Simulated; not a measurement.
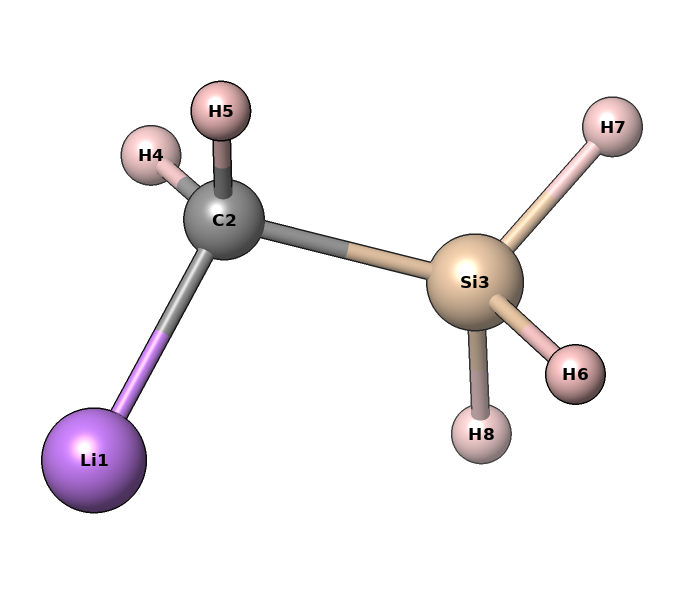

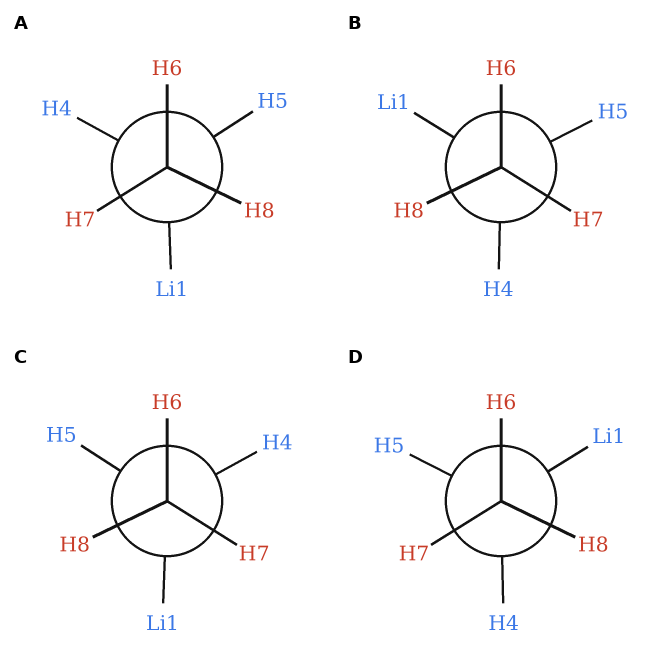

Distant atoms are faded towards the background colour. Bonds that would overlap in a projection are set slightly apart. The computed structure is the end point of a PBE0-D4/def2-TZVP optimisation. No frequency run is at hand to confirm it as a minimum.

Which Newman projection shows the view along Si3–C2, with Si3 in front?

Answer. B. The torsion angle H6–Si3–C2–Li1 is −58°, synclinal (gauche).

The PBE0-D4/def2-TZVP relaxation behind this (8 atoms in its input) took 39 s of wall time on 2 threads of AMD EPYC 7571. The host was shared, and the program was a development build.
